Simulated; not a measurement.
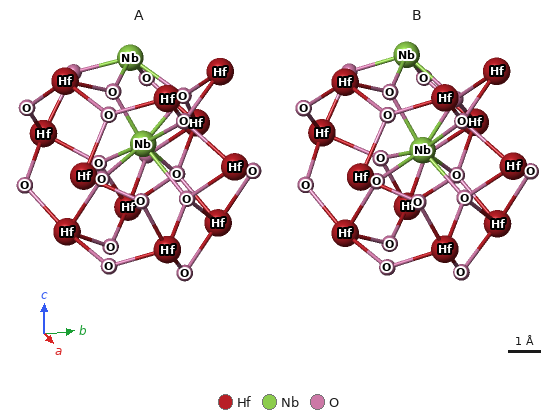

Two geometries of a defect cell of composition Hf30Nb2O64, drawn at one scale. One is the start of a relaxation, the other its converged end. The picture is a ball-and-stick view of the atoms within 4.2 Å of the atom that moves most (axes of the cell of the calculation (origin shifted)), seen slightly off an axis.

Theory: DFT, PBEsol, PAW, plane waves. Settings: plane-wave cutoff 420 eV; k-point mesh 1 × 1 × 1; mesh shifted by (0.25, 0.25, 0.25); no spin polarisation; atoms relaxed in a fixed cell; force threshold 0.03 eV/Å; at most 80 steps.

### Which geometry has the lower energy?

Structure A is the relaxed one. The atom that moves furthest is a Nb atom (0.25 Å along [−1 0 1]). Largest moves by element: Nb 0.25 Å, O 0.23 Å, Hf 0.09 Å. The cell doesn't change. Among the contacts that change: Nb–Nb 3.420 → 3.062 Å, Nb–O 2.210 → 2.459 Å, Nb–O 2.142 → 1.967 Å, Hf–O 2.278 → 2.109 Å. Among the angles between lasting bonds that change: Nb–O–Nb 103.1° → 90.2°, Hf–O–Hf 126.7° → 135.2°, Nb–O–Nb 106.1° → 99.0°. Over 10 geometry steps the energy falls by 1.352 eV per cell of the calculation. Largest force component: 1.6 eV/Å at the start, 0.025 eV/Å at the end.

Run time: the PBEsol relaxation behind this (96 atoms in its input) took 30 s (wall time) on one NVIDIA GB300 GPU, with 8 threads of Arm Neoverse V2. The command was `dft run in.yaml --threads 8 --pin off --max-ram 118750MiB --runs-dir r --events-out ev --progress --plain --backend cuda --devices 0,`. The host was shared, so the time is rough. The program was a development build.
